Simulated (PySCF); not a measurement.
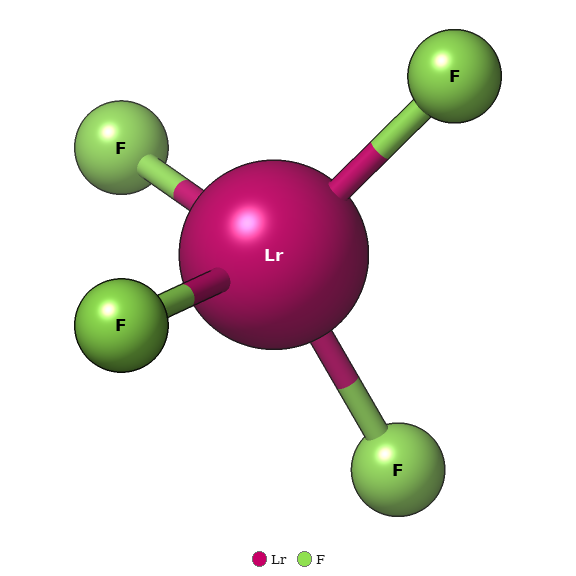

The species has charge −1 and is a spin singlet. The geometry was computed by an optimisation with PBE/RSC97/def2-SVP with core potentials. Properties computed with RKS-based PBE, Lr Stuttgart RSC 1997 with ECP60, F def2-SVP; scalar-relativistic core potentials; density fitting (PySCF 2.14.0).

Estimate the mean static polarisability.

Answer. 37.2 bohr³.

Give the ideal-gas entropy at 298 K (rigid rotor, harmonic) at this level.

Answer. 349.4 J/(mol K).

Estimate the HOMO energy (Kohn–Sham orbital).

Answer. −3.13 eV.

Give the harmonic zero-point energy at this level.

Answer. 15.9 kJ/mol.

The search tried a few shapes and spins; others may lie lower.

Time and hardware: the PySCF run behind this (5 atoms in its input) needed 39 s of wall time on 4 threads of Arm Neoverse V1. The host was shared with other jobs.
